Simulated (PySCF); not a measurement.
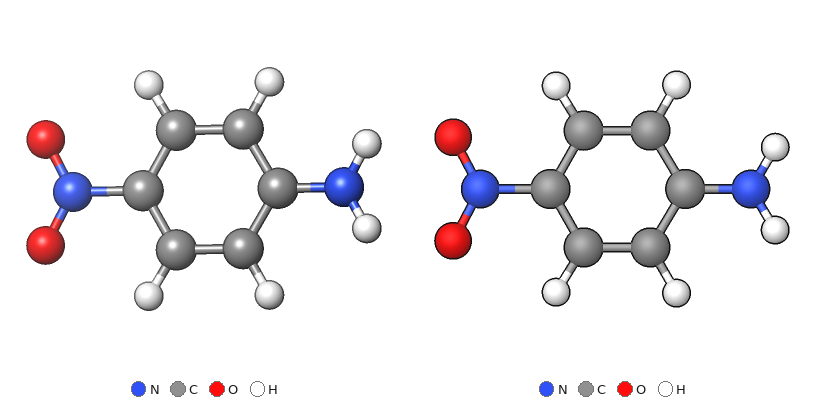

The same structure drawn twice, from different directions.

Computed geometry: PBE0-D3(BJ)/def2-SVP optimisation. No frequency run is at hand to confirm it as a minimum.

What does the picture show?

It has 16 atoms: 6 carbon, 6 hydrogen, 2 nitrogen and 2 oxygen (C₆H₆N₂O₂). SMILES: `Nc1ccc([N+](=O)[O-])cc1`. Independent rings (smallest set): 1 of 6 members, 1 of them aromatic. Coordination, clear cases only: 6 C trigonal planar; 1 N trigonal planar.

More results for the same structure follow; atom numbers are the same in all pictures, views and colours differ.

Shape

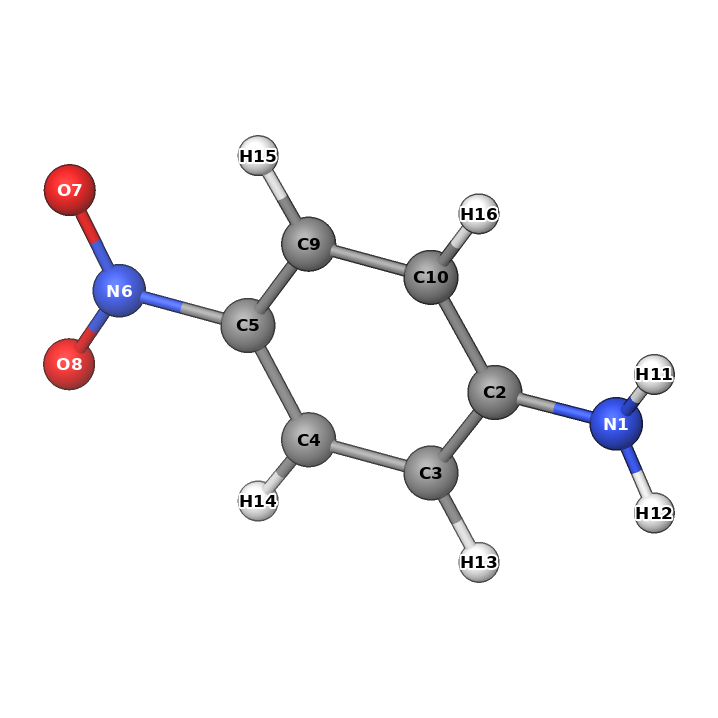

Atoms carry their numbers in the input. No frequency run is at hand to confirm it as a minimum.

List the bonds and their lengths.

```csv
bond,length (Å),order
N1–C2,1.361,single
N1–H11,1.009,single
N1–H12,1.009,single
C2–C3,1.412,aromatic
C2–C10,1.412,aromatic
C3–C4,1.383,aromatic
C3–H13,1.093,single
C4–C5,1.394,aromatic
C4–H14,1.090,single
C5–N6,1.453,single
C5–C9,1.394,aromatic
N6–O7,1.214,delocalised
N6–O8,1.214,delocalised
C9–C10,1.383,aromatic
C9–H15,1.090,single
C10–H16,1.093,single
```

NMR shielding

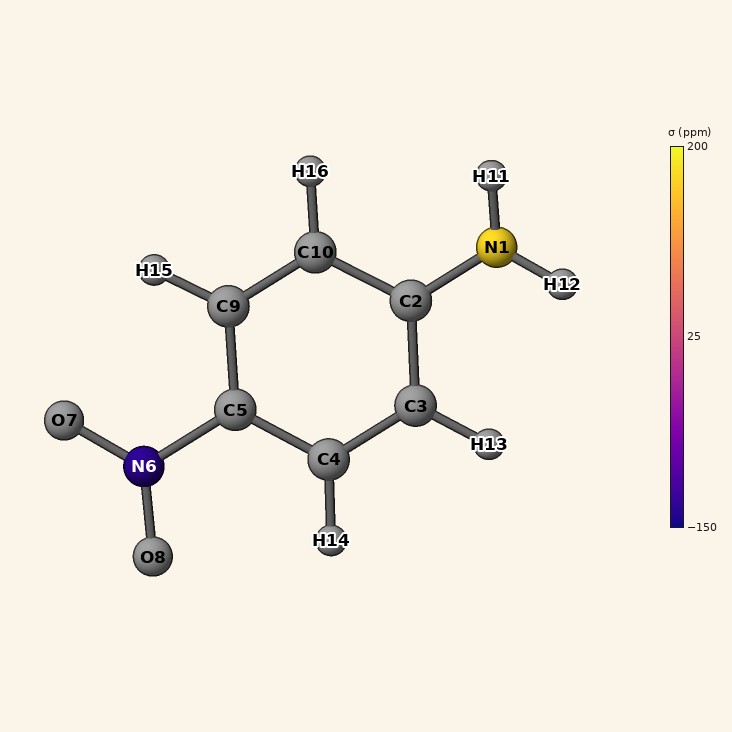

Atoms are coloured by their isotropic NMR shieldings (N only, the others grey). No frequency run is at hand to confirm it as a minimum. Properties computed with GIAO PBE0/pcSseg-1 NMR shielding, non-relativistic, IEF-PCM dimethylsulfoxide (PySCF 2.14.0).

Give the isotropic NMR shieldings of the N atoms atom by atom.

```json
{"atom": "N1", "σ (ppm)": "171.4"}
{"atom": "N6", "σ (ppm)": "−129.6"}
```

Charges

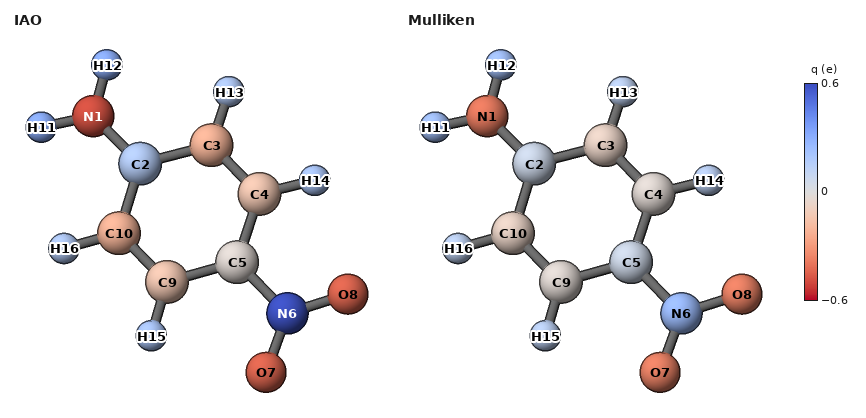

Atomic charges of one calculation by 2 schemes, on one colour scale. No frequency run is at hand to confirm it as a minimum. Method: PBE0/pcSseg-1 in chloroform (IEF-PCM) (PySCF 2.14.0).

Which scheme gives the most polar picture (largest mean size of the charges)?

Answer. The IAO charges are the largest in size here.

On which atom do the schemes disagree most?

Answer. On N6 (from 0.24 to 0.58 e).

List the charges (e), one line for each set of equivalent atoms.

```
    atom    IAO  Mulliken
      N1  −0.47     −0.38
      C2   0.15      0.06
 C3, C10  −0.20     −0.07
  C4, C9  −0.13     −0.02
      C5  −0.03      0.06
      N6   0.58      0.24
  O7, O8  −0.43     −0.36
H11, H12   0.29      0.21
H13, H16   0.16      0.12
H14, H15   0.19      0.13
```

Polarisability

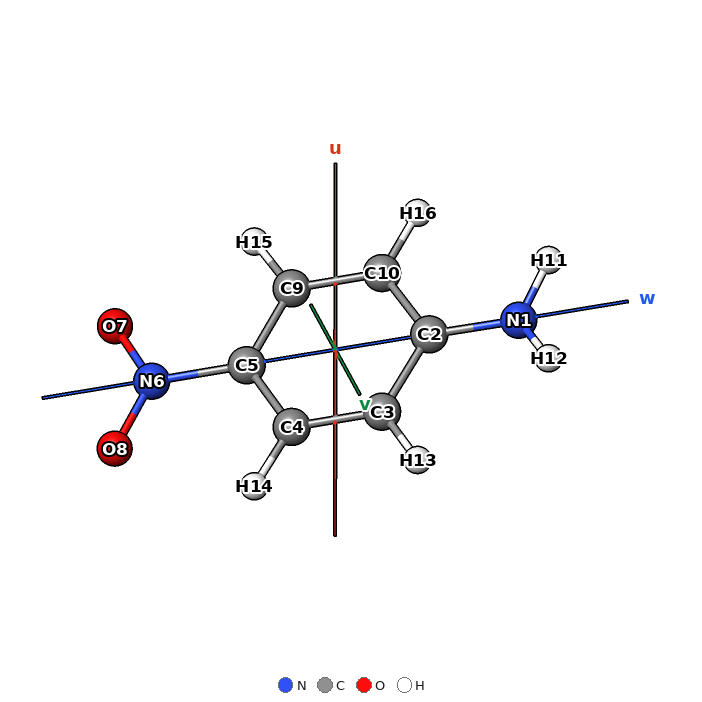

The lines u, v and w are the principal axes of the static dipole polarisability. No frequency run is at hand to confirm it as a minimum. Computed with ωB97X-D/def2-SVPD in dimethylsulfoxide (IEF-PCM) (PySCF 2.14.0).

Along which axis is the molecule most polarisable, and along which least?

Answer. Most along w (nearly parallel to the C5–N6 bond), least along v.

Give the three principal values.

Answer. u 144.7, v 75.5, w 238.0 bohr³; mean 152.7, anisotropy 141.3 bohr³.

Mulliken values depend strongly on the basis set and can even reverse the polarity of a bond.

Wall-clock times with 16 atoms in the input: PBE0/pcSseg-1 NMR shielding (2 runs), 27 to 34 s each; TDDFT wB97X-D/def2-SVPD, 59 s; PBE0-D3(BJ)/def2-SVP geometry optimisation, 4.4 min. They ran on one thread of Arm Neoverse V1. Each time covers all that its run computed. The hosts were shared, so the times are rough.
